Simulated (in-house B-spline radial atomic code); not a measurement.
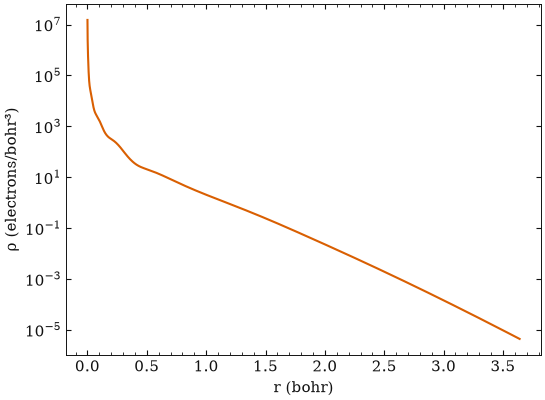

The Bh⁸⁺ ion; electrons: [Rn] 5f13 (open shells shared over both j by 2j + 1). The calculation used an in-house B-spline radial code at this level: Dirac-Coulomb OLYP, spherical fractional occupations, Fermi nucleus, basis-set limit.

The plot shows the electron density ρ(r) on a logarithmic scale.

> Read the plot.

The density falls from 1.5×10⁷ electrons/bohr³ at the inner end (r = 0.00019 bohr) to 0.001 at r = 2.63 bohr, a common measure of the size of an atom or ion. The highest occupied orbital, 6p3/2 (⟨r⟩ = 1.29 bohr, −139.4 eV), is also the most diffuse and sets the fall-off far out: over the last part drawn ln ρ falls by 5.4 per bohr, against 2√(−2ε) = 6.4 for the pure exponential. The steps in the slope mark the shells; the radial density has its minima at 0.014, 0.059, 0.17 and 0.46 bohr.

The run behind this needed 2 s on one thread (processor not recorded).
